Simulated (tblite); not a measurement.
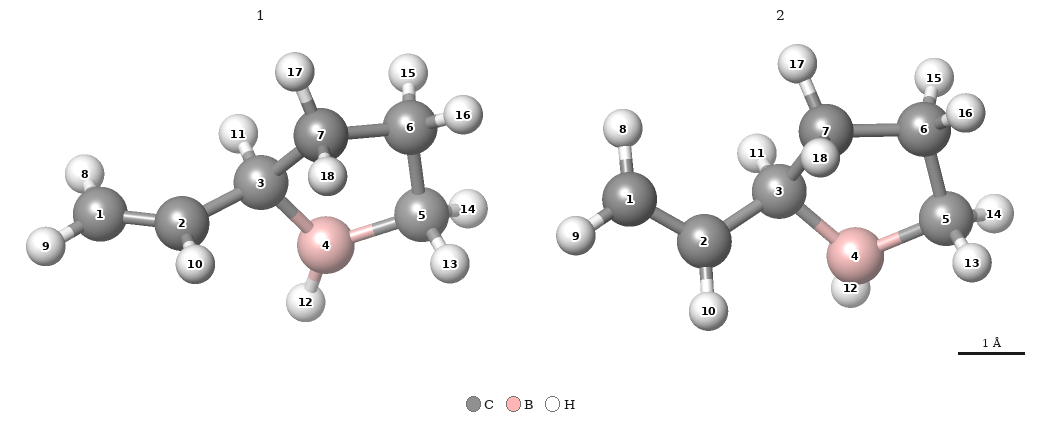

Two geometries of C6H11B, drawn at one scale. One is the start of a relaxation, the other its converged end. Style: ball-and-stick. Shown at a tilt.

Theory: tblite, GFN2-xTB geometry optimisation, gas phase. 

Q: Which of the two is the end point?

A: Structure 1 is the relaxed one. After 132 geometry steps the energy has fallen by 54.2 kJ/mol. The atom that moves furthest after the best rigid fit is H8 (1.43 Å). By element the largest moves are H 1.43 Å, C 0.57 Å, B 0.23 Å. Near-neighbour distances that change, for instance: C1–C2 1.349 → 1.321 Å, C7–H17 1.118 → 1.091 Å, B4–H12 1.190 → 1.166 Å, C5–C6 1.517 → 1.538 Å. Bond angles that change, for instance: C5–B4–H12 119.6° → 127.2°, C3–B4–H12 118.7° → 126.2°, C2–C3–B4 111.2° → 117.5°. Groups turn about C2–C3 by about 65°.

Timing: the GFN2-xTB geometry optimisation behind this (18 atoms in its input) took 0.75 s of wall time on one thread of Arm Neoverse V1, with a peak memory of 0.18 GiB. The host was shared, so the time is rough.
